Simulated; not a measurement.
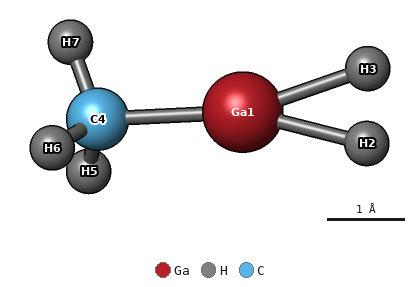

*The starting structure (ball-and-stick view, seen at a tilt; atoms are numbered from 1 in the order of the input). Sticks mark near contacts.*

Bond lengths as drawn: C–Ga 1.98 Å, C–H 1.11 Å and Ga–H 1.77 Å.

## Run report: CH₅Ga, geometry relaxation

- system: CH₅Ga
- method: RKS PBE0/def2-SVP

The input holds or restrains some coordinates. It belongs to a series of runs on one base structure; here: pulled along the bonds that form and break, towards end B. Figures and captions count atoms from 1; the log counts them from 0 in places.

Input
```yaml
crystal:
  periodic: [false, false, false]
  atoms:
    - { symbol: Ga, position_ang: [0.0, 0.0, 0.0] }
    - { symbol: H, position_ang: [1.2166, 0.0, 1.2856] }
    - { symbol: H, position_ang: [1.7216, 0.0, 0.4109] }
    - { symbol: C, position_ang: [-1.7147, 0.0, -0.99] }
    - { symbol: H, position_ang: [-2.2748, -0.9305, -0.7608] }
    - { symbol: H, position_ang: [-2.3188, 0.8797, -0.6846] }
    - { symbol: H, position_ang: [-1.513, 0.0508, -2.0803] }
basis:
  gaussian: { orbitals: def2-SVP }
hamiltonian:
  xc: pbe0
relax:
  f_tol: 0.15
  max_steps: 25
  restrain:
    - { distance: [1, 2], at: 0.66, k: 30.0 }
    - { distance: [0, 1], at: 2.77, k: 30.0 }
    - { distance: [0, 2], at: 2.77, k: 30.0 }
```

Machine: 1 thread of Intel Xeon (Granite Rapids), 32 GiB of memory available, shared host.

Command:
```bash
dft run input.yaml --threads 1 --pin off --max-ram 2048MiB --backend cpu --events-out ev --progress --plain --runs-dir out
```

The program's output
```
The last accepted step is kept in [file] (removed where the run ends without a failure and the disk answers)
Engine: dft, x86_64-unknown-linux-gnu
Functional definition: PBE0
  parameter a = 0.25
  parameter kappa = 0.804
  parameter beta = 0.06672455060314922
  exchange = (1 - a)*pbe_x(kappa = kappa, mu = beta*pi^2/3) + a*exact_x
  correlation = pbe_c(beta = beta)
779 factors; integrals over basis functions are off by at most 4.1e-4 eV
mean field evaluation 1: about -53467.3203 eV, gradient 5.2e1 eV
mean field evaluation 2: about -53446.2079 eV, gradient 8.6e1 eV
mean field evaluation 4: about -53472.2059 eV, gradient 3.0e1 eV
mean field evaluation 8: about -53475.7977 eV, gradient 3.3e-1 eV
mean field evaluation 16: about -53475.8022 eV, gradient 6.6e-5 eV
mean field -53475.80223574 eV, -1965.1994849629 hartree, gradient 6.6e-5 eV, S^2 0.000000; 0 other end points of the search recorded, 0 dependent functions left out
the calculation of the forces begins
reference -53475.80226199 eV, -1965.1994859274 hartree; 21, 21 occupied and 50, 50 virtual orbitals, 779 factors
relax step   1: F+E_penalty+E_count = -53475.80223574 eV  Δ(F+E_penalty+E_count) = +0.000e0 eV  max|allowed force component| = 3.133e0 eV/Å  E_restraint = 31.83908563 eV  max|allowed force component, restraints' pulls added| = 4.749e1 eV/Å  Δτ_max = 0.0000 Å  (29 SCF iters, accepted)
  distance H 1 - H 2 = 1.0100 Å
  distance Ga 0 - H 1 = 1.7700 Å
  distance Ga 0 - H 2 = 1.7700 Å
these checks for a lower state are left out or cut short: starts, cluster_reference, orbital_swaps, neighbouring_geometries, increment
779 factors; integrals over basis functions are off by at most 3.7e-4 eV
mean field -53474.42395416 eV, -1965.1488340490 hartree, gradient 1.1e-5 eV, S^2 0.000000; 0 other end points of the search recorded, 0 dependent functions left out
[... from here on the field's lines of each further geometry are left out, up to the last ...]
relax step   2: F+E_penalty+E_count = -53474.42395416 eV  Δ(F+E_penalty+E_count) = +1.378e0 eV  max|allowed force component| = 6.430e0 eV/Å  E_restraint = 16.77352395 eV  max|allowed force component, restraints' pulls added| = 2.939e1 eV/Å  Δτ_max = 0.1950 Å  (44 SCF iters, accepted)
relax step   3: F+E_penalty+E_count = -53476.47456394 eV  Δ(F+E_penalty+E_count) = -2.051e0 eV  max|allowed force component| = 6.888e0 eV/Å  E_restraint = 5.31032916 eV  max|allowed force component, restraints' pulls added| = 1.469e1 eV/Å  Δτ_max = 0.1950 Å  (39 SCF iters, accepted)
relax step   4: F+E_penalty+E_count = -53476.67364114 eV  Δ(F+E_penalty+E_count) = -1.991e-1 eV  max|allowed force component| = 8.388e0 eV/Å  E_restraint = 0.45441196 eV  max|allowed force component, restraints' pulls added| = 6.795e0 eV/Å  Δτ_max = 0.1964 Å  (27 SCF iters, accepted)
relax step   5: F+E_penalty+E_count = -53478.22237424 eV  Δ(F+E_penalty+E_count) = -1.549e0 eV  max|allowed force component| = 3.234e0 eV/Å  E_restraint = 0.06425964 eV  max|allowed force component, restraints' pulls added| = 3.028e0 eV/Å  Δτ_max = 0.1912 Å  (28 SCF iters, accepted)
relax step   6: F+E_penalty+E_count = -53478.80278031 eV  Δ(F+E_penalty+E_count) = -5.804e-1 eV  max|allowed force component| = 1.146e0 eV/Å  E_restraint = 0.08986947 eV  max|allowed force component, restraints' pulls added| = 1.892e0 eV/Å  Δτ_max = 0.1700 Å  (28 SCF iters, accepted)
relax step   7: F+E_penalty+E_count = -53478.86915735 eV  Δ(F+E_penalty+E_count) = -6.638e-2 eV  max|allowed force component| = 1.482e0 eV/Å  E_restraint = 0.06113735 eV  max|allowed force component, restraints' pulls added| = 3.416e-1 eV/Å  Δτ_max = 0.1927 Å  (28 SCF iters, accepted)
relax step   8: F+E_penalty+E_count = -53478.88835632 eV  Δ(F+E_penalty+E_count) = -1.920e-2 eV  max|allowed force component| = 1.577e0 eV/Å  E_restraint = 0.05539173 eV  max|allowed force component, restraints' pulls added| = 1.703e-1 eV/Å  Δτ_max = 0.1310 Å  (28 SCF iters, accepted)
relax step   9: F+E_penalty+E_count = -53478.92420446 eV  Δ(F+E_penalty+E_count) = -3.585e-2 eV  max|allowed force component| = 1.534e0 eV/Å  E_restraint = 0.05577471 eV  max|allowed force component, restraints' pulls added| = 2.820e-1 eV/Å  Δτ_max = 0.2000 Å  (28 SCF iters, accepted)
relax step  10: F+E_penalty+E_count = -53478.98176282 eV  Δ(F+E_penalty+E_count) = -5.756e-2 eV  max|allowed force component| = 1.273e0 eV/Å  E_restraint = 0.08477321 eV  max|allowed force component, restraints' pulls added| = 8.854e-1 eV/Å  Δτ_max = 0.1951 Å  (28 SCF iters, accepted)
relax step  11: F+E_penalty+E_count = -53479.03259015 eV  Δ(F+E_penalty+E_count) = -5.083e-2 eV  max|allowed force component| = 1.271e0 eV/Å  E_restraint = 0.06529768 eV  max|allowed force component, restraints' pulls added| = 4.720e-1 eV/Å  Δτ_max = 0.2000 Å  (28 SCF iters, accepted)
relax step  12: F+E_penalty+E_count = -53479.08507826 eV  Δ(F+E_penalty+E_count) = -5.249e-2 eV  max|allowed force component| = 1.361e0 eV/Å  E_restraint = 0.06016467 eV  max|allowed force component, restraints' pulls added| = 3.662e-1 eV/Å  Δτ_max = 0.1995 Å  (27 SCF iters, accepted)
relax step  13: F+E_penalty+E_count = -53479.13337095 eV  Δ(F+E_penalty+E_count) = -4.829e-2 eV  max|allowed force component| = 1.443e0 eV/Å  E_restraint = 0.06569660 eV  max|allowed force component, restraints' pulls added| = 6.216e-1 eV/Å  Δτ_max = 0.1938 Å  (27 SCF iters, accepted)
relax step  14: F+E_penalty+E_count = -53479.16541575 eV  Δ(F+E_penalty+E_count) = -3.204e-2 eV  max|allowed force component| = 1.607e0 eV/Å  E_restraint = 0.05639007 eV  max|allowed force component, restraints' pulls added| = 2.081e-1 eV/Å  Δτ_max = 0.1999 Å  (27 SCF iters, accepted)
relax step  15: F+E_penalty+E_count = -53479.18779513 eV  Δ(F+E_penalty+E_count) = -2.238e-2 eV  max|allowed force component| = 1.658e0 eV/Å  E_restraint = 0.05515485 eV  max|allowed force component, restraints' pulls added| = 1.652e-1 eV/Å  Δτ_max = 0.1998 Å  (28 SCF iters, accepted)
relax step  16: F+E_penalty+E_count = -53479.20273076 eV  Δ(F+E_penalty+E_count) = -1.494e-2 eV  max|allowed force component| = 1.417e0 eV/Å  E_restraint = 0.09348419 eV  max|allowed force component, restraints' pulls added| = 1.749e0 eV/Å  Δτ_max = 0.1949 Å  (25 SCF iters, rejected (line search))
the calculation of the forces begins
reference -53479.19211457 eV, -1965.3240607119 hartree; 21, 21 occupied and 50, 50 virtual orbitals, 779 factors
relax step  17: F+E_penalty+E_count = -53479.19209053 eV  Δ(F+E_penalty+E_count) = -4.295e-3 eV  max|allowed force component| = 1.754e0 eV/Å  E_restraint = 0.05151685 eV  max|allowed force component, restraints' pulls added| = 3.698e-2 eV/Å  Δτ_max = 0.0973 Å  (24 SCF iters, accepted)
  distance H 1 - H 2 = 0.7186 Å
  distance Ga 0 - H 1 = 2.7717 Å
  distance Ga 0 - H 2 = 2.7708 Å
```

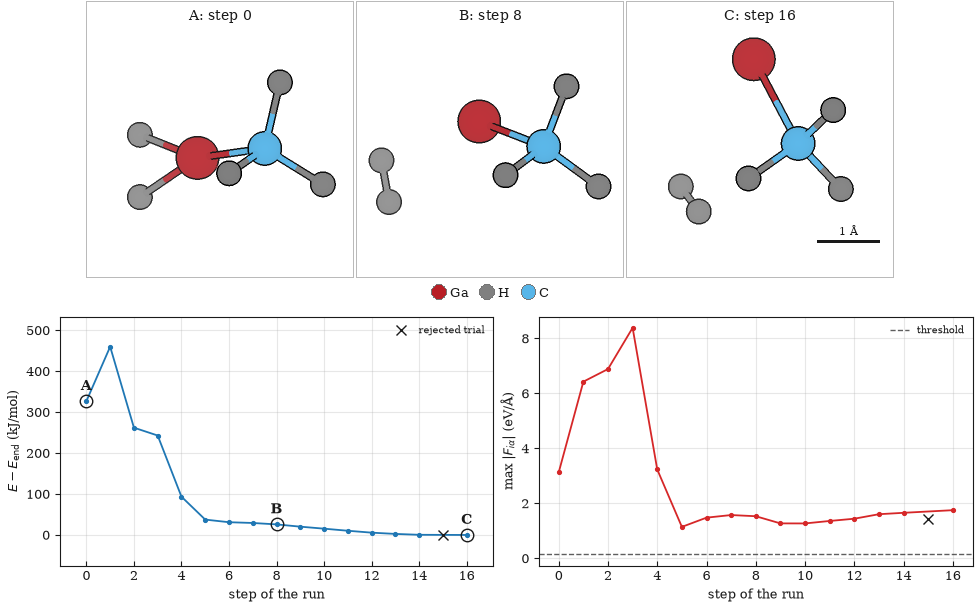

*Frames of the restrained relaxation (ball-and-stick view, seen at an oblique angle) above the curves, on which the letters mark them (the first geometry is step 0 here and step 1 in the log).*

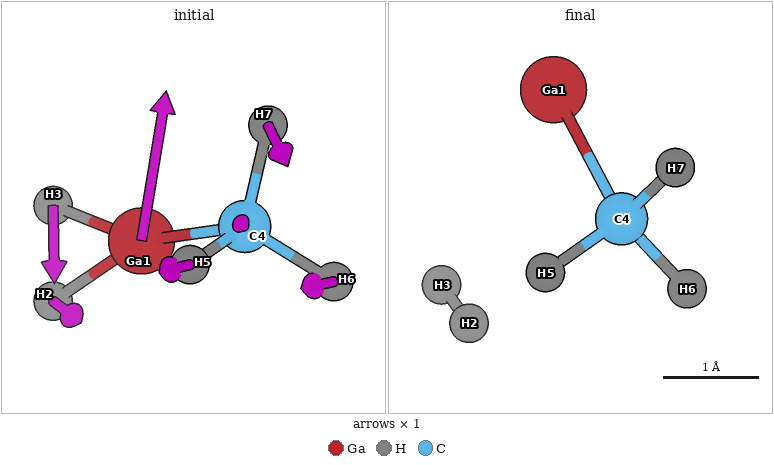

*Before (left) and after (right) the restrained relaxation, at one scale (ball-and-stick view, seen at an oblique angle). The pink arrows give the displacements, at true length.*

The atom that moves furthest after the best rigid fit is Ga1 (1.62 Å). Largest moves by element: Ga 1.62 Å, H 0.85 Å, C 0.22 Å. Among the contacts that change: Ga1–H2 1.770 → 2.772 Å, H2–H3 1.010 → 0.719 Å, Ga1–C4 1.980 → 2.048 Å, C4–H5 1.110 → 1.105 Å. New bonds form: H2–H3 (1.01 → 0.72 Å). Bonds break: Ga1–H2 (1.77 → 2.77 Å), Ga1–H3 (1.77 → 2.77 Å). Among the angles that change: Ga1–C4–H5 109.5° → 113.0°, H5–C4–H7 109.4° → 107.2°. Over 16 geometry steps the energy falls by 327.1 kJ/mol. Largest force component: 3.1 eV/Å at the start, 1.8 eV/Å at the end. The line search rejected the trial step at point 15 (counted from 0) and went back. (Atoms are counted from 1 in the order of the input.)

```
779 factors; integrals over basis functions are off by at most 5.4e-4 eV
mean field -53479.19209053 eV, -1965.3240598287 hartree, gradient 4.7e-5 eV, S^2 0.000000; 1 other end points of the search recorded, 0 dependent functions left out
the calculation of the forces begins
reference -53479.19211457 eV, -1965.3240607119 hartree; 21, 21 occupied and 50, 50 virtual orbitals, 779 factors
Total energy: -53479.19211457 eV, -1965.3240607119 hartree
Atom 0 at     0.419075     0.113236    -1.596239 Å, force    -0.042993     0.002633    -0.069790 eV/Å
Atom 1 at     0.615416    -0.048841     1.163793 Å, force    -1.753627    -0.085249     0.412290 eV/Å
Atom 2 at     1.318939    -0.016068     1.021223 Å, force     1.745517     0.080768    -0.341527 eV/Å
Atom 3 at    -1.516205     0.003463    -0.934952 Å, force     0.015373     0.001382    -0.012452 eV/Å
Atom 4 at    -1.730578    -0.928919    -0.382399 Å, force     0.012791    -0.002985     0.001359 eV/Å
Atom 5 at    -1.796506     0.849157    -0.281590 Å, force     0.012824     0.003545     0.002025 eV/Å
Atom 6 at    -2.193240     0.027972    -1.809037 Å, force     0.010114    -0.000094     0.008095 eV/Å
Dipole moment:    -0.101409    -0.011076     0.121396 e Å
```

Trajectory as extended XYZ (Å, eV, eV/Å), 15 of the 17 frames kept, from step=1 to step=17
```
7
Properties=species:S:1:pos:R:3:forces:R:3 step=1 energy=-53475.80224
Ga    0.0000    0.0000    0.0000    2.3157  -0.0150   1.3821
H     1.2166    0.0000    1.2856   -2.7474  -0.0002   1.5338
H     1.7216    0.0000    0.4109   -0.0953  -0.0001  -3.1326
C    -1.7147    0.0000   -0.9900    0.0277   0.0544  -0.3784
H    -2.2748   -0.9305   -0.7608    0.2739   0.3262   0.0870
H    -2.3188    0.8797   -0.6846    0.2763  -0.3335   0.0568
H    -1.5130    0.0508   -2.0803   -0.0508  -0.0317   0.4513
7
Properties=species:S:1:pos:R:3:forces:R:3 step=2 energy=-53474.42395
Ga   -0.1690   -0.0001   -0.0973    6.4297  -0.0274   3.1406
H     1.3148    0.0000    1.3315   -2.1642  -0.0017   0.2319
H     1.8102    0.0000    0.4731   -1.4202   0.0009  -1.9129
C    -1.7325    0.0002   -1.0020   -2.5692   0.0696  -1.6319
H    -2.2745   -0.9299   -0.7603   -0.0220   0.2038   0.0175
H    -2.3186    0.8790   -0.6842   -0.0471  -0.2190  -0.0125
H    -1.5135    0.0507   -2.0800   -0.2070  -0.0262   0.1673
7
Properties=species:S:1:pos:R:3:forces:R:3 step=3 energy=-53476.47456
Ga   -0.3315   -0.0006   -0.2052    6.4731  -0.0143   3.5817
H     1.4687    0.0000    1.3558    2.7714   0.0013  -2.1988
H     1.8996    0.0000    0.5976   -0.5486   0.0008   3.5330
C    -1.7877    0.0010   -1.0337   -6.8883  -0.0268  -3.7200
H    -2.2831   -0.9316   -0.7618   -0.6680  -0.2690  -0.2456
H    -2.3281    0.8806   -0.6857   -0.7004   0.2844  -0.2187
H    -1.5210    0.0506   -2.0862   -0.4392   0.0237  -0.7315
7
Properties=species:S:1:pos:R:3:forces:R:3 step=4 energy=-53476.67364
Ga   -0.4422   -0.0010   -0.2702    8.3884  -0.0112   4.7113
H     1.6569    0.0001    1.3431   -1.7540   0.0005   4.2802
H     1.9904    0.0001    0.7718    2.8517   0.0005  -3.6297
C    -1.8855    0.0006   -1.0867   -6.7951  -0.0054  -3.8460
H    -2.3095   -0.9427   -0.7721   -1.0145  -0.4851  -0.2980
H    -2.3549    0.8914   -0.6950   -1.0452   0.4736  -0.2543
H    -1.5383    0.0514   -2.1101   -0.6314   0.0271  -0.9634
7
Properties=species:S:1:pos:R:3:forces:R:3 step=6 energy=-53478.80278
Ga   -0.2427    0.0019   -0.2332    0.6153   0.0036   0.2005
H     1.9117   -0.0015    1.5515   -0.1959  -0.0022   1.1457
H     2.2959   -0.0004    0.9326    0.9040   0.0012  -0.6810
C    -1.9637    0.0010   -1.1328   -0.8561   0.0054  -0.6297
H    -2.5153   -0.9258   -0.8899   -0.1394   0.0708  -0.1022
H    -2.5612    0.8751   -0.8151   -0.1323  -0.0694  -0.1100
H    -1.8079    0.0497   -2.2323   -0.1956  -0.0094   0.1767
7
Properties=species:S:1:pos:R:3:forces:R:3 step=7 energy=-53478.86916
Ga   -0.0811    0.0265   -0.3353   -0.7412   0.0181  -0.6254
H     1.9221   -0.0078    1.6038   -0.5621  -0.0052   1.4816
H     2.3494   -0.0088    1.0254    1.1674  -0.0078  -0.9766
C    -1.9796    0.0018   -1.1485    0.2570   0.0035   0.1336
H    -2.5398   -0.9049   -0.8930   -0.1225  -0.3119   0.1506
H    -2.5958    0.8494   -0.8273   -0.1343   0.2886   0.1778
H    -1.9582    0.0439   -2.2442    0.1357   0.0147  -0.3416
7
Properties=species:S:1:pos:R:3:forces:R:3 step=8 energy=-53478.88836
Ga   -0.0275    0.0319   -0.4548   -0.5944   0.0203  -0.6363
H     1.8551   -0.0097    1.6013   -0.7658  -0.0093   1.5765
H     2.3146   -0.0095    1.0522    1.2933  -0.0057  -1.0454
C    -1.9678    0.0014   -1.1420    0.0365  -0.0079   0.0871
H    -2.5094   -0.9155   -0.8496   -0.0056  -0.0529   0.0318
H    -2.5642    0.8574   -0.7802   -0.0070   0.0518   0.0375
H    -1.9838    0.0440   -2.2461    0.0430   0.0036  -0.0511
7
Properties=species:S:1:pos:R:3:forces:R:3 step=9 energy=-53478.92420
Ga    0.0555    0.0541   -0.6354   -0.4241   0.0275  -0.6278
H     1.7411   -0.0053    1.5875   -0.9702   0.0342   1.5338
H     2.2463   -0.0257    1.0810    1.3537  -0.0559  -1.0071
C    -1.9408    0.0007   -1.1173   -0.0573  -0.0083   0.0187
H    -2.4545   -0.9248   -0.7900    0.0496   0.0723  -0.0187
H    -2.5169    0.8595   -0.7199    0.0539  -0.0651  -0.0236
H    -2.0139    0.0416   -2.2251   -0.0057  -0.0047   0.1247
7
Properties=species:S:1:pos:R:3:forces:R:3 step=10 energy=-53478.98176
Ga    0.1328    0.0730   -0.8135   -0.3608   0.0234  -0.5536
H     1.6165   -0.0038    1.5641   -1.0002   0.0520   1.2732
H     2.1694   -0.0369    1.1027    1.2326  -0.0749  -0.8129
C    -1.9074   -0.0004   -1.0867    0.0174  -0.0015  -0.0518
H    -2.3948   -0.9307   -0.7325    0.0722   0.1053  -0.0254
H    -2.4621    0.8592   -0.6608    0.0745  -0.0928  -0.0296
H    -2.0376    0.0396   -2.1925   -0.0358  -0.0115   0.2001
7
Properties=species:S:1:pos:R:3:forces:R:3 step=11 energy=-53479.03259
Ga    0.2088    0.0985   -0.9967   -0.1730   0.0272  -0.4995
H     1.4320   -0.0008    1.5104   -1.1600   0.0934   1.1470
H     2.0249   -0.0552    1.1027    1.2713  -0.1176  -0.7506
C    -1.8392    0.0005   -1.0598   -0.0467  -0.0035  -0.1062
H    -2.2712   -0.9335   -0.6491    0.0493   0.1081  -0.0361
H    -2.3505    0.8576   -0.5789    0.0517  -0.0952  -0.0405
H    -2.0880    0.0328   -2.1477    0.0076  -0.0124   0.2860
7
Properties=species:S:1:pos:R:3:forces:R:3 step=12 energy=-53479.08508
Ga    0.2744    0.1090   -1.1663   -0.0931   0.0185  -0.3741
H     1.2453   -0.0035    1.4401   -1.3429   0.0976   0.9865
H     1.8766   -0.0577    1.0952    1.3612  -0.1167  -0.6903
C    -1.7671    0.0007   -1.0223   -0.0413   0.0006  -0.1034
H    -2.1610   -0.9346   -0.5810    0.0544   0.0737  -0.0087
H    -2.2424    0.8544   -0.5025    0.0542  -0.0664  -0.0162
H    -2.1090    0.0316   -2.0823    0.0075  -0.0073   0.2063
7
Properties=species:S:1:pos:R:3:forces:R:3 step=14 energy=-53479.16542
Ga    0.3651    0.1163   -1.4351   -0.0488   0.0077  -0.1807
H     0.8811   -0.0243    1.2923   -1.6070   0.0289   0.6632
H     1.5634   -0.0427    1.0617    1.5622  -0.0386  -0.5287
C    -1.6302    0.0028   -0.9747    0.1359   0.0172   0.0423
H    -1.9074   -0.9337   -0.4559   -0.0076   0.0534  -0.0393
H    -1.9884    0.8531   -0.3640    0.0030  -0.0619  -0.0530
H    -2.1668    0.0285   -1.9436   -0.0377  -0.0068   0.0961
7
Properties=species:S:1:pos:R:3:forces:R:3 step=15 energy=-53479.18779
Ga    0.4030    0.1104   -1.5476    0.0219   0.0089  -0.1033
H     0.7034   -0.0520    1.2052   -1.6579  -0.0980   0.4770
H     1.4021   -0.0123    1.0337    1.6315   0.0922  -0.3967
C    -1.5420    0.0036   -0.9382   -0.1652   0.0001  -0.1628
H    -1.8017   -0.9308   -0.4125    0.0492  -0.0267   0.0866
H    -1.8710    0.8509   -0.3132    0.0515   0.0236   0.0935
H    -2.1770    0.0301   -1.8465    0.0690  -0.0001   0.0058
7
Properties=species:S:1:pos:R:3:forces:R:3 step=16 energy=-53479.20273 accepted=F
Ga    0.4279    0.1157   -1.6645   -0.0449  -0.0001  -0.0122
H     0.5237   -0.0436    1.1305   -1.3884  -0.0454   0.2686
H     1.2399   -0.0218    1.0106    1.4173   0.0430  -0.2095
C    -1.4759    0.0039   -0.9203   -0.3297   0.0126  -0.1490
H    -1.6658   -0.9319   -0.3547    0.0363   0.1161  -0.1002
H    -1.7323    0.8500   -0.2485    0.0518  -0.1159  -0.1258
H    -2.2006    0.0277   -1.7723    0.2576  -0.0102   0.3280
7
Properties=species:S:1:pos:R:3:forces:R:3 step=17 energy=-53479.19209
Ga    0.4191    0.1132   -1.5962   -0.0430   0.0026  -0.0698
H     0.6154   -0.0488    1.1638   -1.7536  -0.0852   0.4123
H     1.3189   -0.0161    1.0212    1.7455   0.0808  -0.3415
C    -1.5162    0.0035   -0.9350    0.0154   0.0014  -0.0125
H    -1.7306   -0.9289   -0.3824    0.0128  -0.0030   0.0014
H    -1.7965    0.8492   -0.2816    0.0128   0.0035   0.0020
H    -2.1932    0.0280   -1.8090    0.0101  -0.0001   0.0081
```

Key numbers

| quantity | value |
| --- | --- |
| outcome | converged under the restraints of the input |
| total energy | −53479.1921 eV |
| mean-field energy | −53479.1921 eV |
| largest force (length of the vector) at the end, held atoms and coordinates included | 1.803 eV/Å |
| wall time | 23 s |
| peak memory | 0.14 GiB |
